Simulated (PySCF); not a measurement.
**C$_{2}$H$_{4}$ClGeN: density, localisation and related maps**

```xyz
9

N    -0.9808    2.6001   -1.4257
C    -0.7985    1.4598   -1.3384
C    -0.5268    0.0435   -1.2270
Ge    1.4061   -0.3415   -1.2920
Cl    2.0658    0.2248   -3.2616
H    -0.9328   -0.3470   -0.2799
H    -1.0080   -0.5009   -2.0543
H     1.6263   -1.8513   -1.1255
H     2.1704    0.5018   -0.2667
```

Geometry: PBE0-D3(BJ)/def2-SVP.

Computed with PBE0/def2-SVPD, SCF density, gas phase in PySCF 2.14.0.

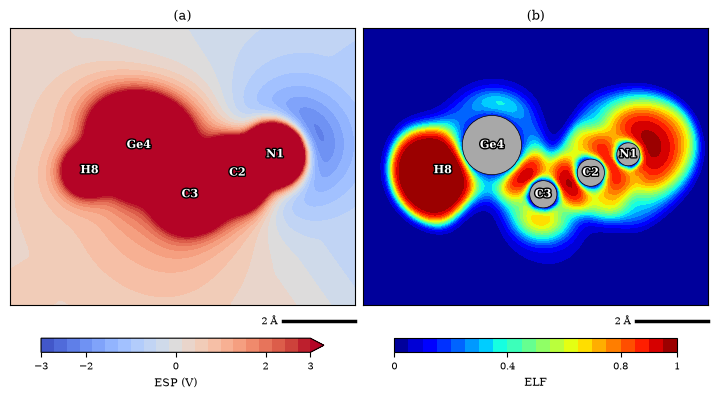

Figure 1. (a) electrostatic potential; (b) ELF on the plane of atoms C2, C3 and Ge4. Grey discs cover the atomic cores in the ELF map.

Interpret the plot.

Atoms in the plane: N, C, Ge and H. C–N (1.16 Å): the ELF peaks at about 0.85 between the atoms: a multiple bond. C–C (1.45 Å): the ELF peaks at about 0.95 between the atoms; a covalent bond. C–Ge (1.97 Å): the ELF peaks at about 0.95 in the valence shell of C, 0.7 Å from its nucleus, and is about 0.70 at the midpoint. Ge–H (1.53 Å): the ELF climbs to about 1 towards the hydrogen. The ELF also peaks beside N1, away from the bonds: lone-pair regions. In this plane, outside the dense part of the molecule, the potential is most negative (−2.2 V) near N1.

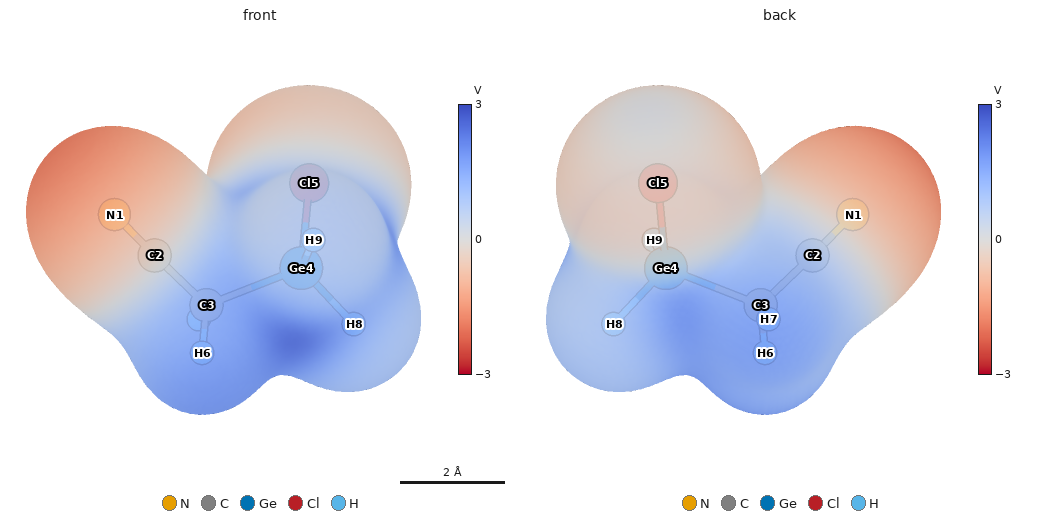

Figure 2. The electrostatic potential painted on the density surface at 0.002 e/bohr³, seen from the front and from behind; red is negative and blue positive.

Where is the surface potential most negative and most positive?

The most negative region (about −1.8 V) lies over N1, the most positive (about +2.3 V) over Ge4. N1 is a likely acceptor of a hydrogen bond.

Cost: a run of the TDDFT PBE0/def2-SVPD calculation behind this (9 atoms in its input) took 2 min on one thread of Arm Neoverse V1, with a peak memory of 0.67 GiB. The host was shared with other jobs.
